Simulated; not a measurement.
# antimonene 3 layers: electron bands in an electric field

Antimonene 3 layers, a = 4.066 Å in the plane. A PBE calculation by the program (a plane-wave cutoff of 420 eV and 12 × 12 × 1 k-points). The field stands at right angles to the layer. Each panel has its zero at its own valence-band top.

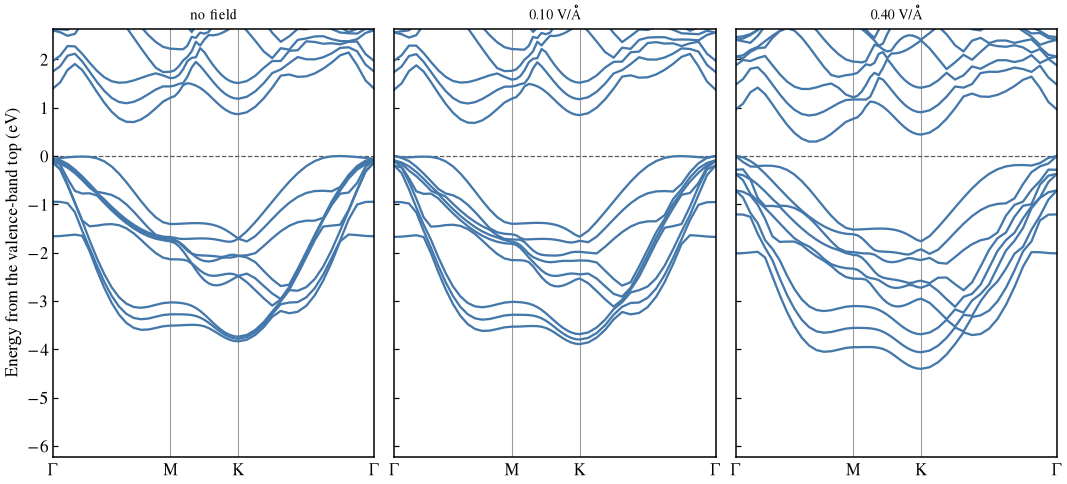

```
   field  gap on the path (eV)  smallest vertical gap (eV)                                     valence top                               conduction bottom
no field                  0.70                        1.13  between Γ and K (about 25 % of the way from Γ)  between M and Γ (about 31 % of the way from M)
0.10 V/Å                  0.69                        1.11                                               Γ  between M and Γ (about 31 % of the way from M)
0.40 V/Å                  0.30                        0.86                                               Γ  between M and Γ (about 38 % of the way from M)
```

The gap on this path is largest with no field, 0.70 eV, and smallest with 0.40 V/Å, 0.30 eV. Spin–orbit coupling is left out.

Measured cost of the runs behind these results (PBE-D3(BJ), Sb, 6 atoms, k-mesh 12×12×1, cutoff 420 eV), all on 4 threads of Arm Neoverse V1, shared host:

| run | runs | wall time |
| --- | --- | --- |
| SCF, bands and DOS | 1 | 34 s |
| SCF and bands | 2 | 36 to 38 s each |
